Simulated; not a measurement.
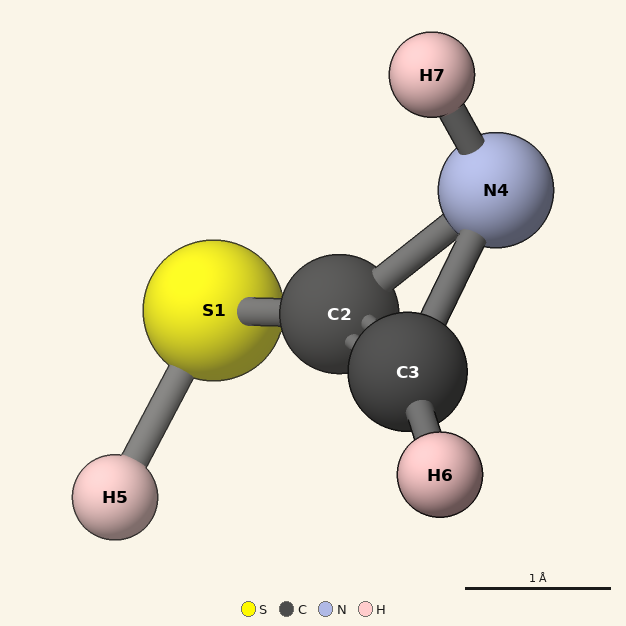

Source: calculation with the program.

Geometry: relaxed with PBE0-D4/def2-TZVP with one coordinate held away from its value at the minimum.

Which atoms are bonded, and how long are the bonds?

```json
{"bond": "S1–C2", "length (Å)": "1.696", "order": "single"}
{"bond": "S1–H5", "length (Å)": "1.478", "order": "single"}
{"bond": "C2–C3", "length (Å)": "1.277", "order": "double"}
{"bond": "C2–N4", "length (Å)": "1.486", "order": "single"}
{"bond": "C3–N4", "length (Å)": "1.514", "order": "single"}
{"bond": "C3–H6", "length (Å)": "1.072", "order": "single"}
{"bond": "N4–H7", "length (Å)": "1.025", "order": "single"}
```

Run time: the run behind this (7 atoms in its input) needed 13 s (wall time) on 2 threads (processor not recorded). The program was a development build.
